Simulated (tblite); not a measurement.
# C6H11BO2: geometry relaxation

System: C6H11BO2.
Method: GFN2-xTB geometry optimisation, gas phase (tblite 0.8.0).

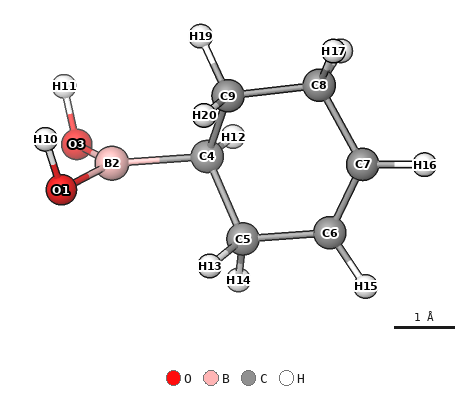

*The structure as given in the input (ball-and-stick view, seen at a tilt; atoms are numbered from 1 in the order of the input).*

The input
```
{"job": {"xc": "GFN2-xTB", "basis": "xTB", "kind": "relax"}, "charge": 0, "multiplicity": 1}
O     -2.498900    -1.165300     1.054100
B     -2.037600    -0.493500    -0.167000
O     -2.958300    -0.224800    -1.241800
C     -0.491100    -0.077600    -0.311500
C      0.416400    -1.328100    -0.227000
C      1.873900    -0.960000    -0.158700
C      2.303000     0.236100     0.293300
C      1.367400     1.385200     0.575700
C     -0.080800     0.915800     0.788000
H     -2.794200    -0.425300     1.656200
H     -3.326400     0.679500    -1.046900
H     -0.368200     0.393000    -1.296800
H      0.168300    -1.934600     0.673600
H      0.258600    -1.958000    -1.137700
H      2.611300    -1.720000    -0.368400
H      3.367400     0.418600     0.377000
H      1.709500     1.933200     1.475500
H      1.398300     2.073500    -0.292100
H     -0.754300     1.811500     0.765000
H     -0.169500     0.451500     1.798800
```

The first line tells a small driver script what to run in tblite; the rest is the geometry in Å.

Hardware: 1 CPU thread, shared host.

Launched with:
```bash
OMP_NUM_THREADS=1 python <driver script> task.json out
```

The program's output
```
step      E/eV     max force
  0    -757.47365    2.760
  1    -757.74164    1.602
  2    -757.84691    0.768
  3    -757.87798    0.859
  4    -757.90196    0.357
  5    -757.92214    0.339
  6    -757.94034    0.539
  7    -757.98816    0.819
  8    -758.04557    0.957
  9    -758.12018    0.911
 10    -758.24667    0.659
 11    -758.24210    1.856
 12    -758.37175    1.251
 13    -758.43849    0.860
 14    -758.53988    1.311
 15    -758.57640    0.892
 16    -758.62177    0.558
 17    -758.67693    0.864
 18    -758.71594    0.741
 19    -758.76196    0.410
 20    -758.78548    0.427
 21    -758.81078    0.391
 22    -758.83337    0.455
 23    -758.85048    0.377
 24    -758.86235    0.563
 25    -758.87247    0.193
 26    -758.87831    0.129
 27    -758.88126    0.115
 28    -758.88426    0.090
 29    -758.88620    0.093
 30    -758.88850    0.116
 31    -758.89114    0.120
 32    -758.89395    0.140
 33    -758.89654    0.191
 34    -758.89938    0.260
 35    -758.90308    0.291
 36    -758.90804    0.267
 37    -758.91354    0.178
 38    -758.91777    0.117
 39    -758.92028    0.141
 40    -758.92255    0.148
 41    -758.92523    0.120
 42    -758.92791    0.110
 43    -758.93016    0.093
 44    -758.93173    0.082
 45    -758.93284    0.070
 46    -758.93369    0.054
 47    -758.93431    0.044
 48    -758.93473    0.037
 49    -758.93473    0.037
 50    -758.93488    0.034
 51    -758.93530    0.041
 52    -758.93539    0.038
 53    -758.93564    0.043
 54    -758.93587    0.051
 55    -758.93607    0.032
 56    -758.93620    0.023
 57    -758.93626    0.022
 58    -758.93632    0.018
 59    -758.93639    0.019
 60    -758.93647    0.020
 61    -758.93653    0.014
 62    -758.93655    0.013
 63    -758.93657    0.012
 64    -758.93659    0.011
 65    -758.93661    0.012
 66    -758.93663    0.010
 67    -758.93665    0.012
 68    -758.93667    0.010
 69    -758.93668    0.009
 70    -758.93669    0.008
 71    -758.93670    0.008
 72    -758.93672    0.008
 73    -758.93673    0.008
 74    -758.93674    0.007
 75    -758.93675    0.008
 76    -758.93676    0.009
 77    -758.93676    0.007
 78    -758.93677    0.009
 79    -758.93679    0.009
 80    -758.93680    0.012
 81    -758.93682    0.013
 82    -758.93684    0.011
 83    -758.93686    0.011
 84    -758.93688    0.009
 85    -758.93689    0.013
 86    -758.93692    0.013
 87    -758.93693    0.009
 88    -758.93695    0.007
 89    -758.93695    0.006
 90    -758.93696    0.006
 91    -758.93697    0.005
 92    -758.93697    0.005
 93    -758.93697    0.005
 94    -758.93698    0.005
 95    -758.93698    0.005
 96    -758.93699    0.006
 97    -758.93699    0.006
 98    -758.93700    0.007
 99    -758.93701    0.009
100    -758.93703    0.010
101    -758.93704    0.009
102    -758.93706    0.010
103    -758.93707    0.009
104    -758.93709    0.011
105    -758.93711    0.011
106    -758.93712    0.008
107    -758.93714    0.011
108    -758.93717    0.011
109    -758.93721    0.013
110    -758.93725    0.013
111    -758.93730    0.016
112    -758.93736    0.022
113    -758.93744    0.022
114    -758.93752    0.026
115    -758.93760    0.024
116    -758.93766    0.027
117    -758.93770    0.021
118    -758.93776    0.032
119    -758.93781    0.015
120    -758.93786    0.010
121    -758.93788    0.011
122    -758.93791    0.010
123    -758.93792    0.013
124    -758.93793    0.009
125    -758.93795    0.012
126    -758.93796    0.010
127    -758.93797    0.007
128    -758.93799    0.008
129    -758.93800    0.007
130    -758.93801    0.010
131    -758.93803    0.012
132    -758.93805    0.013
133    -758.93807    0.008
134    -758.93809    0.011
135    -758.93810    0.011
136    -758.93813    0.017
137    -758.93817    0.024
138    -758.93823    0.030
139    -758.93832    0.029
140    -758.93841    0.022
141    -758.93847    0.018
142    -758.93849    0.010
143    -758.93851    0.009
144    -758.93853    0.008
145    -758.93855    0.009
146    -758.93858    0.008
147    -758.93860    0.009
148    -758.93861    0.007
149    -758.93863    0.007
150    -758.93863    0.004
151    -758.93864    0.004
152    -758.93864    0.004
```

Trajectory as extended XYZ (Å, eV, eV/Å), 12 frames, from step=0 to step=152
```
20
Properties=species:S:1:pos:R:3:forces:R:3 step=0 energy=-757.47365
O    -2.4989   -1.1653    1.0541    0.1090   2.6230  -0.8520
B    -2.0376   -0.4935   -0.1670   -1.2270  -0.7910   0.3470
O    -2.9583   -0.2248   -1.2418    0.5450   1.3530   2.0460
C    -0.4911   -0.0776   -0.3115   -0.3190  -0.4700   0.0840
C     0.4164   -1.3281   -0.2270    0.2640  -0.2990  -0.5040
C     1.8739   -0.9600   -0.1587    0.2240   1.3660   0.9480
C     2.3030    0.2361    0.2933   -0.6690  -1.0060  -0.6500
C     1.3674    1.3852    0.5757    0.0930  -0.0320   0.1070
C    -0.0808    0.9158    0.7880   -0.0800   0.4450   0.3740
H    -2.7942   -0.4253    1.6562    0.3650  -1.5290  -0.8300
H    -3.3264    0.6795   -1.0469    0.3280  -1.5290  -0.6230
H    -0.3682    0.3930   -1.2968    0.2740  -0.0270   0.2120
H     0.1683   -1.9346    0.6736    0.0040   0.3290  -0.5790
H     0.2586   -1.9580   -1.1377   -0.0320   0.3280   0.7240
H     2.6113   -1.7200   -0.3684   -0.1490  -0.1400  -0.0550
H     3.3674    0.4186    0.3770   -0.1340   0.1310  -0.0130
H     1.7095    1.9332    1.4755   -0.1020  -0.1450  -0.4520
H     1.3983    2.0735   -0.2921    0.0610  -0.1670   0.3900
H    -0.7543    1.8115    0.7650    0.4340  -0.6170   0.0700
H    -0.1695    0.4515    1.7988    0.0110   0.1760  -0.7420
20
Properties=species:S:1:pos:R:3:forces:R:3 step=13 energy=-758.43849
O    -2.2952   -0.8390    1.1484   -0.1170   0.1920  -0.0830
B    -2.0530   -0.3447   -0.0852    0.7590   0.2330  -0.3310
O    -2.8027    0.0956   -1.1117    0.0290   0.2310  -0.0100
C    -0.4665   -0.1101   -0.3499    0.5330  -0.0880   0.0680
C     0.4337   -1.3466   -0.2266    0.2430  -0.0790  -0.0820
C     1.8921   -0.9722   -0.0900   -0.1840  -0.1060   0.0140
C     2.3036    0.2406    0.2453   -0.0010   0.2300   0.0690
C     1.3765    1.3837    0.5574   -0.1340  -0.1710  -0.0290
C    -0.0518    0.8820    0.7554   -0.0880   0.0520   0.0470
H    -3.0798   -0.7382    1.6807   -0.3990  -0.0690  -0.3380
H    -3.6665    0.4899   -1.1947   -0.3340  -0.3870   0.4730
H    -0.2138    0.3660   -1.3130   -0.4320  -0.1760   0.1990
H     0.1181   -1.9470    0.6387    0.1040   0.1040  -0.1440
H     0.3249   -1.9742   -1.1231   -0.0470   0.0770   0.2050
H     2.5983   -1.7789   -0.2959   -0.1360   0.2950   0.0880
H     3.3517    0.5134    0.3183   -0.0140  -0.2800  -0.0780
H     1.7220    1.9041    1.4646   -0.0540  -0.1010  -0.2460
H     1.3985    2.1049   -0.2732    0.0690  -0.0910   0.1480
H    -0.7535    1.7255    0.7518    0.1450  -0.0490   0.1160
H    -0.1416    0.3559    1.7120    0.0580   0.1830  -0.0860
20
Properties=species:S:1:pos:R:3:forces:R:3 step=27 energy=-758.88126
O    -2.4161   -0.7709    1.0890    0.0120  -0.0680  -0.0700
B    -1.9973   -0.2819   -0.1056    0.0090   0.0070  -0.0230
O    -2.8477    0.2092   -1.0399   -0.0650  -0.0860   0.0390
C    -0.4237   -0.0897   -0.3322   -0.0480   0.0120   0.0030
C     0.4594   -1.3394   -0.2192   -0.0890   0.0470   0.0200
C     1.9048   -0.9669   -0.0866   -0.0350  -0.0360   0.0120
C     2.3334    0.2400    0.2429    0.0160  -0.0350  -0.0030
C     1.4233    1.3862    0.5451   -0.0110   0.0260  -0.0100
C    -0.0015    0.9060    0.7599   -0.0340  -0.0240   0.0180
H    -3.3580   -0.7559    1.2634   -0.0190  -0.0500  -0.0140
H    -3.7832    0.1705   -0.8275    0.0190   0.0160  -0.0670
H    -0.2287    0.3664   -1.3071   -0.0480   0.0190   0.0110
H     0.1548   -1.9308    0.6504    0.0090   0.0350   0.0200
H     0.3242   -1.9782   -1.0976    0.0040   0.0620   0.0230
H     2.6130   -1.7626   -0.2719    0.0300  -0.0250  -0.0180
H     3.3917    0.4485    0.3068    0.0650  -0.0090  -0.0040
H     1.7733    1.9160    1.4336    0.0650   0.0080   0.0420
H     1.4492    2.1016   -0.2811    0.0480   0.0230  -0.0850
H    -0.6914    1.7525    0.7707    0.0460   0.0360   0.0260
H    -0.0847    0.3902    1.7161    0.0260   0.0430   0.0800
20
Properties=species:S:1:pos:R:3:forces:R:3 step=41 energy=-758.92523
O    -2.4697   -0.8826    1.0424    0.1060  -0.0450   0.0350
B    -2.0309   -0.2743   -0.0866    0.0160  -0.0300   0.0050
O    -2.8691    0.1813   -1.0493    0.0690   0.0150  -0.0440
C    -0.4529   -0.0161   -0.2747    0.0440   0.0550   0.0390
C     0.4139   -1.2819   -0.1862    0.0220  -0.0100   0.0210
C     1.8783   -0.9729   -0.0821    0.0050   0.0360   0.0230
C     2.3620    0.2155    0.2384   -0.0450   0.0360  -0.0530
C     1.4846    1.3957    0.5278    0.0400  -0.0140  -0.0050
C     0.0411    0.9696    0.7975    0.1010   0.0520   0.0030
H    -3.4134   -0.9965    1.1659    0.0210   0.0260  -0.0660
H    -3.8116    0.0638   -0.9209   -0.0020  -0.0190   0.0260
H    -0.2800    0.4438   -1.2526   -0.0060  -0.0040   0.0060
H     0.1164   -1.8648    0.6896   -0.0370  -0.0130   0.0410
H     0.2501   -1.9150   -1.0609   -0.0600   0.0080  -0.0320
H     2.5528   -1.7990   -0.2732   -0.0600   0.0070  -0.0060
H     3.4321    0.3906    0.2786   -0.1070  -0.0310   0.0160
H     1.8815    1.9397    1.3922   -0.0390  -0.0190  -0.0520
H     1.5241    2.0810   -0.3289   -0.0350  -0.0390   0.0590
H    -0.5980    1.8558    0.8209   -0.0110  -0.0560   0.0210
H    -0.0164    0.4769    1.7709   -0.0230   0.0440  -0.0390
20
Properties=species:S:1:pos:R:3:forces:R:3 step=55 energy=-758.93607
O    -2.4489   -0.9277    1.0212    0.0130  -0.0110   0.0100
B    -2.0190   -0.2699   -0.0827   -0.0060  -0.0040   0.0010
O    -2.8560    0.1751   -1.0504    0.0010   0.0130  -0.0220
C    -0.4503    0.0168   -0.2525   -0.0060   0.0150  -0.0030
C     0.3879   -1.2663   -0.1692    0.0030  -0.0050   0.0050
C     1.8540   -0.9795   -0.0789    0.0160   0.0280   0.0000
C     2.3520    0.2065    0.2267   -0.0080   0.0110  -0.0100
C     1.4986    1.4015    0.5210    0.0140   0.0020   0.0040
C     0.0566    0.9976    0.8153    0.0170   0.0050  -0.0060
H    -3.3925   -1.0717    1.1091    0.0110  -0.0010  -0.0030
H    -3.7949    0.0138   -0.9407    0.0060  -0.0040   0.0100
H    -0.2732    0.4731   -1.2309    0.0050   0.0100  -0.0020
H     0.0817   -1.8412    0.7095   -0.0110  -0.0130   0.0250
H     0.1938   -1.8908   -1.0445   -0.0080  -0.0130  -0.0080
H     2.5138   -1.8147   -0.2747   -0.0120  -0.0090   0.0050
H     3.4224    0.3639    0.2655   -0.0180  -0.0080  -0.0050
H     1.9175    1.9469    1.3715   -0.0080   0.0050   0.0000
H     1.5285    2.0785   -0.3405   -0.0070  -0.0100   0.0130
H    -0.5801    1.8844    0.8422    0.0090  -0.0030   0.0010
H     0.0028    0.5141    1.7922   -0.0100  -0.0110  -0.0170
20
Properties=species:S:1:pos:R:3:forces:R:3 step=69 energy=-758.93668
O    -2.4370   -0.9312    1.0158   -0.0020   0.0010  -0.0090
B    -2.0162   -0.2670   -0.0881    0.0050   0.0010  -0.0010
O    -2.8573    0.1795   -1.0516   -0.0050  -0.0020   0.0040
C    -0.4488    0.0208   -0.2579   -0.0010   0.0000   0.0010
C     0.3844   -1.2654   -0.1659   -0.0030   0.0010   0.0010
C     1.8507   -0.9793   -0.0773   -0.0020   0.0020   0.0000
C     2.3498    0.2072    0.2241   -0.0010  -0.0040  -0.0020
C     1.4984    1.4023    0.5224    0.0030   0.0000  -0.0010
C     0.0567    0.9978    0.8136   -0.0010   0.0000   0.0000
H    -3.3794   -1.0788    1.1082   -0.0020  -0.0050   0.0020
H    -3.7945    0.0125   -0.9362   -0.0030   0.0020  -0.0010
H    -0.2654    0.4759   -1.2359   -0.0010   0.0020   0.0050
H     0.0744   -1.8325    0.7174    0.0030  -0.0010   0.0020
H     0.1879   -1.8959   -1.0371    0.0020  -0.0020   0.0040
H     2.5081   -1.8172   -0.2707    0.0000   0.0030  -0.0010
H     3.4202    0.3623    0.2583   -0.0010   0.0030   0.0020
H     1.9160    1.9461    1.3743    0.0030  -0.0030   0.0030
H     1.5263    2.0818   -0.3364    0.0050   0.0010  -0.0030
H    -0.5790    1.8848    0.8459    0.0000   0.0020  -0.0060
H    -0.0004    0.5068    1.7863    0.0010  -0.0010   0.0020
20
Properties=species:S:1:pos:R:3:forces:R:3 step=82 energy=-758.93684
O    -2.4357   -0.9416    1.0081    0.0030  -0.0070   0.0080
B    -2.0175   -0.2671   -0.0904   -0.0040   0.0010   0.0030
O    -2.8620    0.1854   -1.0482    0.0070   0.0050  -0.0040
C    -0.4497    0.0220   -0.2591    0.0040   0.0030   0.0050
C     0.3830   -1.2642   -0.1622    0.0000  -0.0030   0.0030
C     1.8499   -0.9793   -0.0785   -0.0010   0.0000  -0.0010
C     2.3505    0.2065    0.2229   -0.0010   0.0060   0.0000
C     1.5010    1.4024    0.5232   -0.0040   0.0010  -0.0010
C     0.0571    1.0009    0.8104    0.0010   0.0050   0.0060
H    -3.3771   -1.0942    1.1029    0.0020   0.0020  -0.0070
H    -3.7989    0.0165   -0.9326    0.0040   0.0000   0.0030
H    -0.2651    0.4755   -1.2374   -0.0010  -0.0020  -0.0030
H     0.0757   -1.8254    0.7257   -0.0030  -0.0010   0.0050
H     0.1837   -1.9013   -1.0277    0.0010   0.0030  -0.0050
H     2.5061   -1.8175   -0.2742   -0.0010   0.0040   0.0000
H     3.4210    0.3615    0.2558    0.0000  -0.0010  -0.0010
H     1.9176    1.9421    1.3786   -0.0010  -0.0080  -0.0030
H     1.5340    2.0856   -0.3325    0.0000  -0.0050  -0.0030
H    -0.5763    1.8897    0.8396   -0.0030   0.0010  -0.0070
H    -0.0024    0.5130    1.7845   -0.0030  -0.0040   0.0020
20
Properties=species:S:1:pos:R:3:forces:R:3 step=96 energy=-758.93699
O    -2.4337   -0.9568    1.0008    0.0000   0.0000  -0.0040
B    -2.0164   -0.2678   -0.0892    0.0020   0.0000  -0.0010
O    -2.8612    0.1967   -1.0409   -0.0010   0.0000   0.0020
C    -0.4490    0.0222   -0.2579   -0.0010  -0.0010   0.0020
C     0.3821   -1.2646   -0.1570    0.0000   0.0010   0.0000
C     1.8492   -0.9802   -0.0788   -0.0010   0.0030   0.0010
C     2.3500    0.2059    0.2213    0.0000   0.0000  -0.0010
C     1.5019    1.4021    0.5241    0.0000  -0.0020  -0.0010
C     0.0561    1.0053    0.8085    0.0010  -0.0010  -0.0020
H    -3.3754   -1.1106    1.0914    0.0000  -0.0010   0.0010
H    -3.7976    0.0242   -0.9262   -0.0020   0.0050  -0.0010
H    -0.2645    0.4729   -1.2377    0.0010  -0.0050   0.0030
H     0.0752   -1.8211    0.7342    0.0020   0.0010  -0.0010
H     0.1795   -1.9046   -1.0196    0.0020   0.0010   0.0000
H     2.5051   -1.8177   -0.2784   -0.0010   0.0040   0.0030
H     3.4205    0.3620    0.2498    0.0000  -0.0020  -0.0010
H     1.9195    1.9377    1.3815   -0.0020   0.0000  -0.0030
H     1.5385    2.0868   -0.3304   -0.0020  -0.0010   0.0010
H    -0.5756    1.8957    0.8284    0.0010  -0.0020   0.0020
H    -0.0094    0.5228    1.7850    0.0010   0.0010  -0.0020
20
Properties=species:S:1:pos:R:3:forces:R:3 step=110 energy=-758.93725
O    -2.4338   -0.9999    0.9730    0.0000  -0.0020   0.0110
B    -2.0167   -0.2703   -0.0898   -0.0080  -0.0090  -0.0060
O    -2.8609    0.2419   -1.0173    0.0030   0.0120  -0.0030
C    -0.4482    0.0138   -0.2559    0.0040  -0.0010  -0.0020
C     0.3852   -1.2703   -0.1437   -0.0010  -0.0030  -0.0050
C     1.8518   -0.9817   -0.0700   -0.0080   0.0010  -0.0080
C     2.3494    0.2091    0.2162   -0.0010   0.0010   0.0090
C     1.4988    1.4042    0.5170    0.0020   0.0020  -0.0030
C     0.0534    1.0066    0.8031    0.0090  -0.0040   0.0040
H    -3.3757   -1.1490    1.0676   -0.0010   0.0040  -0.0090
H    -3.7997    0.0812   -0.9071    0.0020  -0.0060   0.0110
H    -0.2610    0.4568   -1.2384    0.0010   0.0050  -0.0050
H     0.0794   -1.8227    0.7503    0.0010   0.0100   0.0020
H     0.1838   -1.9158   -1.0024    0.0030  -0.0080  -0.0020
H     2.5103   -1.8184   -0.2656   -0.0060   0.0080   0.0030
H     3.4196    0.3689    0.2375   -0.0020   0.0020   0.0040
H     1.9165    1.9415    1.3733   -0.0040   0.0010  -0.0020
H     1.5332    2.0885   -0.3377    0.0040  -0.0020  -0.0080
H    -0.5801    1.8961    0.8165    0.0050  -0.0120   0.0020
H    -0.0104    0.5301    1.7825   -0.0040   0.0030   0.0080
20
Properties=species:S:1:pos:R:3:forces:R:3 step=124 energy=-758.93793
O    -2.4394   -1.1063    0.8899    0.0010   0.0000   0.0010
B    -2.0155   -0.2772   -0.0945    0.0020   0.0000   0.0000
O    -2.8599    0.3627   -0.9393   -0.0010  -0.0020  -0.0030
C    -0.4440   -0.0083   -0.2571    0.0020  -0.0010   0.0010
C     0.3952   -1.2845   -0.1168    0.0010  -0.0010  -0.0010
C     1.8596   -0.9830   -0.0529    0.0020   0.0060   0.0030
C     2.3488    0.2159    0.2142   -0.0030  -0.0040  -0.0030
C     1.4895    1.4092    0.4961   -0.0010   0.0010  -0.0010
C     0.0481    1.0035    0.7897    0.0000   0.0000  -0.0010
H    -3.3851   -1.2309    0.9835    0.0020  -0.0050   0.0000
H    -3.8005    0.2155   -0.8251    0.0000   0.0020   0.0050
H    -0.2507    0.4237   -1.2437   -0.0020  -0.0030   0.0000
H     0.0935   -1.8141    0.7921   -0.0010  -0.0030  -0.0030
H     0.1980   -1.9549   -0.9571   -0.0060   0.0050  -0.0040
H     2.5249   -1.8164   -0.2372   -0.0030  -0.0020   0.0020
H     3.4175    0.3850    0.2283    0.0010   0.0000   0.0080
H     1.9023    1.9647    1.3431    0.0020   0.0010  -0.0040
H     1.5172    2.0782   -0.3709    0.0040   0.0030   0.0000
H    -0.5939    1.8866    0.7904    0.0030   0.0020   0.0000
H    -0.0106    0.5412    1.7765   -0.0030   0.0000  -0.0010
20
Properties=species:S:1:pos:R:3:forces:R:3 step=138 energy=-758.93823
O    -2.4355   -1.1438    0.8629    0.0070   0.0020  -0.0080
B    -2.0154   -0.2797   -0.0929   -0.0100   0.0020  -0.0010
O    -2.8632    0.3964   -0.9062    0.0070   0.0000   0.0100
C    -0.4439   -0.0112   -0.2586   -0.0060   0.0050  -0.0050
C     0.3967   -1.2859   -0.1145   -0.0120   0.0040  -0.0040
C     1.8606   -0.9840   -0.0441   -0.0090  -0.0160   0.0240
C     2.3488    0.2151    0.2228    0.0060   0.0010  -0.0260
C     1.4889    1.4118    0.4868    0.0060  -0.0040   0.0010
C     0.0471    1.0089    0.7809   -0.0010  -0.0020  -0.0010
H    -3.3805   -1.2738    0.9556   -0.0010   0.0030   0.0020
H    -3.8043    0.2579   -0.7847    0.0040  -0.0080   0.0020
H    -0.2532    0.4149   -1.2482    0.0000   0.0070  -0.0010
H     0.0906   -1.8176    0.7918    0.0070   0.0030  -0.0030
H     0.2018   -1.9548   -0.9566    0.0030  -0.0010  -0.0030
H     2.5255   -1.8203   -0.2165    0.0030   0.0020   0.0000
H     3.4174    0.3833    0.2458    0.0070  -0.0030   0.0050
H     1.9007    1.9765    1.3279   -0.0060   0.0100   0.0050
H     1.5199    2.0706   -0.3881   -0.0010  -0.0040   0.0050
H    -0.5935    1.8928    0.7741   -0.0070  -0.0040  -0.0040
H    -0.0137    0.5538    1.7709    0.0030   0.0020   0.0030
20
Properties=species:S:1:pos:R:3:forces:R:3 step=152 energy=-758.93864
O    -2.4260   -1.1890    0.8264    0.0000   0.0020  -0.0020
B    -2.0148   -0.2808   -0.0915    0.0000   0.0020  -0.0010
O    -2.8708    0.4385   -0.8574    0.0010  -0.0010   0.0000
C    -0.4443   -0.0113   -0.2650    0.0010  -0.0010  -0.0020
C     0.3968   -1.2850   -0.1185    0.0000  -0.0020   0.0020
C     1.8602   -0.9873   -0.0258   -0.0010   0.0000   0.0010
C     2.3499    0.2128    0.2342    0.0000   0.0010  -0.0020
C     1.4892    1.4145    0.4740   -0.0010   0.0000   0.0000
C     0.0465    1.0146    0.7689    0.0000  -0.0020   0.0000
H    -3.3705   -1.3154    0.9292    0.0010   0.0000   0.0000
H    -3.8101    0.2930   -0.7312    0.0000   0.0000   0.0020
H    -0.2569    0.4135   -1.2558   -0.0010   0.0020  -0.0020
H     0.0806   -1.8228    0.7804   -0.0020  -0.0020   0.0020
H     0.2131   -1.9492   -0.9670    0.0010   0.0000   0.0000
H     2.5244   -1.8280   -0.1787    0.0000   0.0010   0.0010
H     3.4188    0.3757    0.2754    0.0000   0.0010  -0.0010
H     1.8957    1.9952    1.3069   -0.0010   0.0000  -0.0010
H     1.5220    2.0576   -0.4122    0.0020   0.0020   0.0010
H    -0.5952    1.8976    0.7544    0.0030   0.0000   0.0020
H    -0.0139    0.5667    1.7624   -0.0030  -0.0010   0.0000
```

Summary

| quantity | value |
| --- | --- |
| outcome | converged |
| total energy | −758.9386 eV |
| wall time | 0.71 s |
| peak memory | 0.2 GiB |

Hardware: one thread of AMD EPYC 9B45. The machine was shared with other jobs.
